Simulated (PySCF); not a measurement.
**One shape, several levels: doublet HCl+**

We compute a comparison of 6 runs (U-wB97X/def2-TZVPPD, UB3LYP/def2-TZVPPD, UBHLYP/def2-TZVPPD, UM06-L/def2-TZVPPD, UPBE/def2-TZVPPD, UCCSD(T)/def2-TZVPPD) of doublet HCl+. Input form: a Python script.

Program for the calculation: PySCF 2.14.0.

4 further runs of the same task are left out: 4 set aside as unsound or not needed. Runs told in other sessions of the task aren't counted.

**1. The structure to begin with**

The species is HCl+ (2 atoms), meant as a doublet with charge +1. SMILES of the parent species: `Cl`. The coordinates come from a PBE0-D4/def2-TZVP relaxation. That shape belongs to the parent species and isn't relaxed for this state.

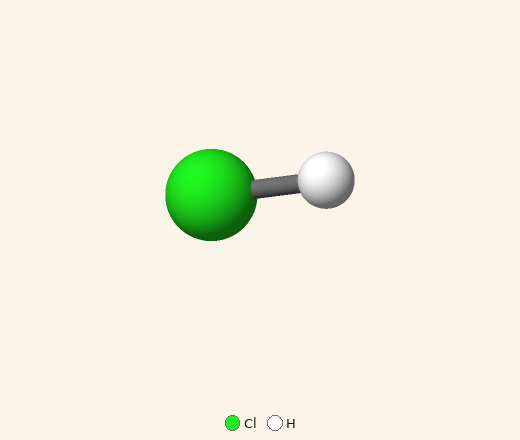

Viewed from a chosen angle; chlorine green, hydrogen white.

**2. The energy at U-wB97X/def2-TZVPPD (run 1)**

Input file input.py:

```python
from pyscf import gto, dft

mol = gto.M(
    atom=[
    ('Cl', (0.546000, -0.178500, 0.280800)),
    ('H', (-0.546000, 0.178500, -0.280800)),
],
    charge=1,
    max_memory=1860,
    verbose=3,
    basis='def2-tzvppd',
    spin=1,
)

myscf = dft.UKS(mol, xc='wb97x')
myscf.grids.level = 5
myscf.conv_tol = 1e-10
myscf.kernel()
if not myscf.converged:
    myscf = myscf.newton().run(myscf.mo_coeff, myscf.mo_occ)

energy = myscf.e_tot
print('E = %.10f Eh' % energy)
```

Started as:

```bash
$ OMP_NUM_THREADS=1 python input.py
```

The log of the run:

```text
converged SCF energy = -460.349110752799  <S^2> = 0.75376932  2S+1 = 2.0037658
E = -460.3491107528 Eh
```

It took 6.9 s on 1 thread of Arm Neoverse V1, shared host; peak memory 0.32 GiB.

**3. The energy at UB3LYP/def2-TZVPPD (run 2)**

Input file job.py:

```python
from pyscf import gto, dft

mol = gto.Mole()
mol.atom = '''
Cl       0.546000      -0.178500       0.280800
H       -0.546000       0.178500      -0.280800
'''
mol.verbose = 3
mol.spin = 1
mol.charge = 1
mol.max_memory = 1860
mol.basis = 'def2-tzvppd'
mol.build()

mf = dft.UKS(mol)
mf.xc = 'b3lyp'
mf.conv_tol = 1e-10
mf.grids.level = 5
mf.kernel()
if not mf.converged:
    mf = mf.newton().run(mf.mo_coeff, mf.mo_occ)

e_tot = mf.e_tot
print('E = %.10f Eh' % e_tot)
```

Started as:

```bash
$ OMP_NUM_THREADS=1 python job.py
```

The log of the run:

```text
WARN: HOMO -0.370597128164511 >= LUMO -0.37059712816451

converged SCF energy = -460.36808443565  <S^2> = 0.7536552  2S+1 = 2.0036519
E = -460.3680844357 Eh
```

It took 5.4 s on 1 thread of Arm Neoverse V1, shared host; peak memory 0.32 GiB.

Runs 3 to 5 aren't shown in full; the table further down has their settings and results.

**4. The energy at UCCSD(T)/def2-TZVPPD (run 6)**

Input file start.xyz:

```xyz
2

Cl     0.546000    -0.178500     0.280800
H     -0.546000     0.178500    -0.280800
```

Input file calc.py:

```python
from pyscf import gto, scf, cc

system = gto.M(
    atom='start.xyz',
    spin=1,
    verbose=4,
    max_memory=1860,
    charge=1,
    basis='def2-tzvppd',
)

myscf = scf.UHF(system)
myscf.conv_tol = 1e-10
myscf.kernel()
if not myscf.converged:
    myscf = myscf.newton().run(myscf.mo_coeff, myscf.mo_occ)

mycc = cc.CCSD(myscf, frozen=5)
mycc.kernel()
e_t = mycc.ccsd_t()
energy = mycc.e_tot + e_t
print('E = %.10f Eh' % energy)
```

Started as:

```bash
$ OMP_NUM_THREADS=1 python calc.py
```

The log of the run:

```text
PySCF version 2.14.0

[... 36 lines left out ...]
WARN: beta  nocc = 8  HOMO -0.451383568874919 >= LUMO -0.451383568874859
[... 46 lines left out ...]
converged SCF energy = -459.67644102247  <S^2> = 0.7618625  2S+1 = 2.0118275
[... 12 lines left out ...]
Init t2, MP2 energy = -0.161538596914148
[... 11 lines left out ...]
UCCSD converged
[... 2 lines left out ...]
E = -459.8697009893 Eh
```

It took 11 s on 1 thread of Arm Neoverse V1, shared host; peak memory 0.81 GiB.

**5. All runs side by side**

```csv
run,level,integration grid,frozen core orbitals,energy (Eh),HOMO energy (eV),LUMO energy (eV),⟨S²⟩,wall time
1,U-wB97X/def2-TZVPPD,5,–,-460.349111,-21.96,-13.52,0.754,6.9 s
2,UB3LYP/def2-TZVPPD,5,–,-460.368084,-19.13,-16.38,0.754,5.4 s
3,UBHLYP/def2-TZVPPD,5,–,-460.355874,-20.83,-14.43,0.755,5.4 s
4,UM06-L/def2-TZVPPD,5,–,-460.344740,-17.92,-16.95,0.755,11 s
5,UPBE/def2-TZVPPD,5,–,-460.161416,-17.85,-17.39,0.753,4.8 s
6,UCCSD(T)/def2-TZVPPD,–,5,-459.869701,-23.04,-10.29,0.762,11 s
```

**6. What came out**

| quantity | value |
| --- | --- |
| run 6: total energy | -459.86970 Eh |
| run 6: HOMO energy (Hartree–Fock orbitals) (highest over α and β) | -23.04 eV |
| run 6: LUMO energy (Hartree–Fock orbitals) (lowest over α and β) | -10.29 eV |
| run 6: correlation energy (5 core orbitals frozen) | -193.3 mEh |
| run 6: (T) correction | -5.99 mEh |
| run 6: ⟨S²⟩ of the reference determinant | 0.762 |
| run 6: T1 diagnostic | 0.009 |

In words: Totals of different functionals can't be ranked against each other. All runs together took 45 s, the longest 11 s.
